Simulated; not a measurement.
SiH2BrF3: several calculations on one system

## 1. Relaxation

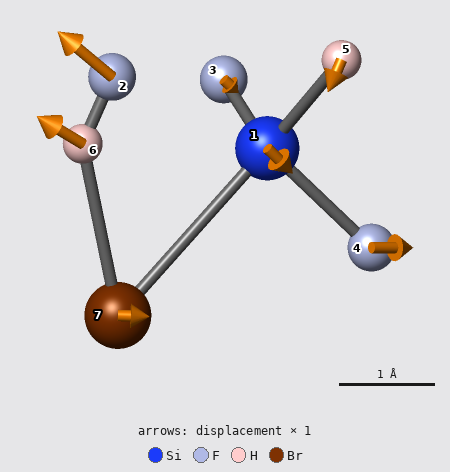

A relaxation of SiH₂BrF₃ (started from a transition state, displaced along its imaginary mode). The starting structure is drawn; orange arrows show the displacements, at their true length. The two geometries are superimposed by the best rigid fit.

The picture is a ball-and-stick view, seen at a tilt.

Level of theory: RKS PBE0-D4/def2-TZVP. (force threshold 0.005 eV/Å; at most 200 steps)

Q: What did the optimiser do to the structure, and how much energy did it gain?

A: The energy falls by 51.6 kcal/mol in 15 accepted moves (16 points after the start). Largest force component: 14 eV/Å at the start, 0.0021 eV/Å at the end. The line search rejected the trial step at point 8 of the run, counted from 0. The forces were under the threshold at step 13 (counted from 0), but the run went on from there. The largest move after the best rigid fit is that of F2, 0.81 Å. Largest moves by element: F 0.81 Å, H 0.64 Å, Si 0.44 Å, Br 0.34 Å. Near-neighbour distances that change, for instance: Si1–F2 2.039 → 3.253 Å, Si1–H6 2.128 → 3.088 Å, F2–Br7 2.580 → 3.286 Å, H6–Br7 1.909 → 2.553 Å. Bond angles that change, for instance: H5–Si1–Br7 135.3° → 111.7°, F4–Si1–Br7 90.5° → 107.3°, F4–Si1–H5 101.4° → 110.2°. Cost: 29 s on 8 threads of Arm Neoverse V1, with other jobs on the host.

## 2. Relaxation

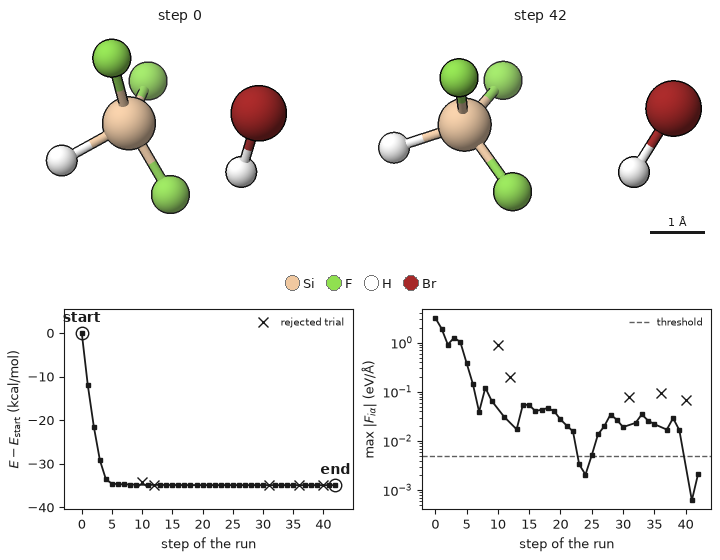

First and last geometry of a relaxation of SiH₂BrF₃ (started from a transition state, displaced along its imaginary mode), with the history of the run. Style: ball-and-stick. Shown at a tilt.

Computed with an electronic-structure code, RKS PBE0-D4/def2-TZVP.

The input:
```yaml
crystal:
  periodic: [false, false, false]
  atoms:
    - {symbol: Si, position_ang: [-0.536441, -0.329275, 0.057926]}
    - {symbol: F, position_ang: [0.777629, -0.698035, 0.828326]}
    - {symbol: F, position_ang: [-0.385475, -1.280996, -1.207041]}
    - {symbol: F, position_ang: [-1.500372, 0.849005, -0.531049]}
    - {symbol: H, position_ang: [-1.364271, -0.708979, 1.179785]}
    - {symbol: H, position_ang: [1.650529, 0.568778, 0.252250]}
    - {symbol: Br, position_ang: [1.358501, 1.599602, -0.580197]}
basis:
  gaussian: {orbitals: def2-TZVP}
hamiltonian: {xc: pbe0, dispersion: d4}
relax: {f_tol: 0.005, max_steps: 200}
```

Run as
```bash
dft run in.yaml --threads 8 --pin off --events-out ev --progress --plain --max-ram 19148MiB
```

What do the curves and the structures tell?

It converged. Over 37 accepted moves (42 points after the start) the energy falls by 34.9 kcal/mol. Largest force component: 3.2 eV/Å at the start, 0.0021 eV/Å at the end. The line search rejected the trial steps at points 10, 12, 31, 36, 40 of the run, counted from 0. The forces were under the threshold at step 23 (counted from 0), but the run went on from there. The atom that moves furthest after the best rigid fit is Br7 (1.04 Å). Largest moves by element: Br 1.04 Å, H 0.92 Å, F 0.57 Å, Si 0.48 Å. Some distances before and after: Si1–Br7 2.778 → 4.144 Å, H6–Br7 1.357 → 1.422 Å, Si1–F4 1.632 → 1.571 Å, Si1–F3 1.590 → 1.571 Å. Bond angles that change, for instance: F2–Si1–F4 147.4° → 108.1°, F2–Si1–H5 92.1° → 110.1°, F4–Si1–H5 97.6° → 110.8°. The run took 65 s on 8 threads of Arm Neoverse V1, with other jobs on the host.

## 3. Reaction

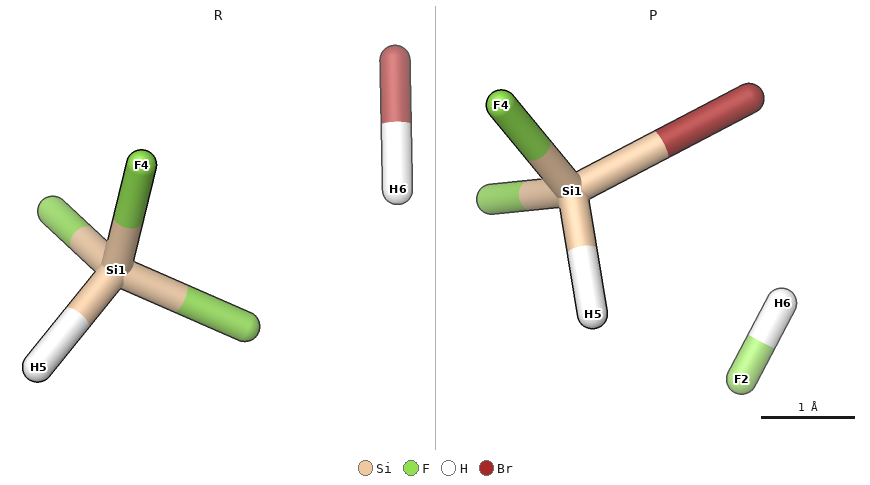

Reactant (R) and product (P) of one elementary step of SiH₂BrF₃. Style: stick. Shown at a tilt.

Stationary points at PBE0-D4/def2-TZVP, single-point energies with PBE0-D4 (def2-TZVPP where no basis is named). The energies are electronic, without zero-point or thermal terms, and both ends are the minima reached downhill from the saddle, with any fragments still in contact.

R:
```xyz
7

Si   -0.9153   -0.5776    0.2027
F     0.3918   -0.3551    1.0603
F    -0.4972   -1.2300   -1.1636
F    -1.5583    0.8274   -0.0799
H    -1.8483   -1.4393    0.9250
H     2.1582    1.0359    0.1431
Br    2.2693    1.7389   -1.0875
```

P:
```xyz
7

Si   -0.8535    0.1223   -0.3363
F     1.8036   -0.9561    1.2002
F    -0.4881   -1.1140   -1.2390
F    -2.1741    0.7647   -0.9114
H    -1.0517   -0.2754    1.0570
H     2.0166   -0.1673    0.7649
Br    0.7473    1.6259   -0.5354
```

Question: What is the transition state like, and how high is the barrier?

Answer: Counted by bonded pieces, R holds HBr + SiHF₃ and P holds HF + SiHBrF₂. From R over the saddle to P, bonds form: Si1–Br7 (4.14 → 2.58 → 2.21 Å), F2–H6 (2.43 → 1.20 → 0.93 Å). Bonds break: Si1–F2 (1.58 → 1.80 → 3.25 Å), H6–Br7 (1.42 → 1.63 → 2.55 Å). The saddle has one imaginary mode, 662i cm⁻¹. With PBE0-D4 the barrier is 157.5 kJ/mol from R and 109.0 kJ/mol from P, and P lies 48.5 kJ/mol above R.

Saddle geometry:

```xyz
7

Si   -0.5470   -0.2007   -0.0146
F     0.9841   -0.6396    0.8295
F    -0.3565   -1.2522   -1.1727
F    -1.5908    0.8540   -0.5947
H    -1.2879   -0.6555    1.1641
H     1.5734    0.2980    0.3559
Br    1.2247    1.5961   -0.5676
```

The saddle point in the same view, with dashed sticks for the bonds that form or break:

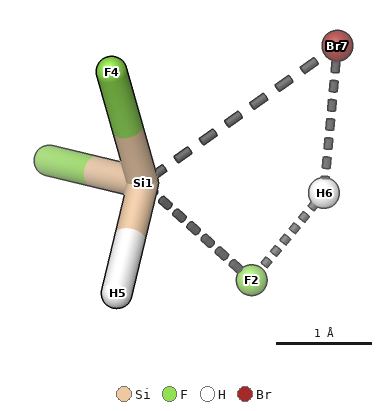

Limits of the set-up: the start holds two separate molecules, 2.4 Å apart at their closest, whose relative position is a soft coordinate.
